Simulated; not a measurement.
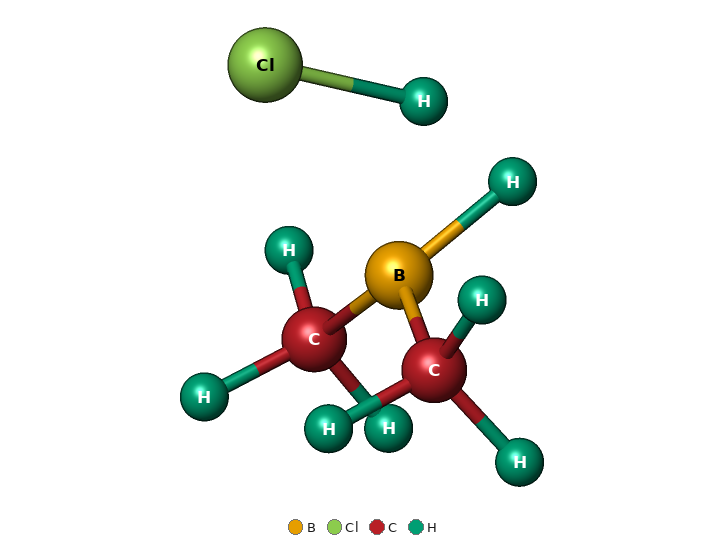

Sticks follow a distance rule. Harmonic vibrations computed with RKS PBE0-D4/def2-TZVP at a stationary point of the same level.

**How many imaginary frequencies does it have?**

A first-order saddle point: one imaginary frequency, 655i cm⁻¹.

**How many vibrational modes are there, and where do they lie?**

30 modes: 655i, 168, 191, 212, 238, 319, 576, 678, 781, 784, 862, 974, 992, 1078, 1192, 1331, 1352, 1386, 1445, 1453, 1459, 1473, 1589, 2149, 3034, 3037, 3103, 3106, 3138, 3138 cm⁻¹.

A run of the PBE0-D4/def2-TZVP vibrational analysis behind this (12 atoms in its input) took 2.1 min on 4 threads of Arm Neoverse V1. The host was shared, and the program was a development build.
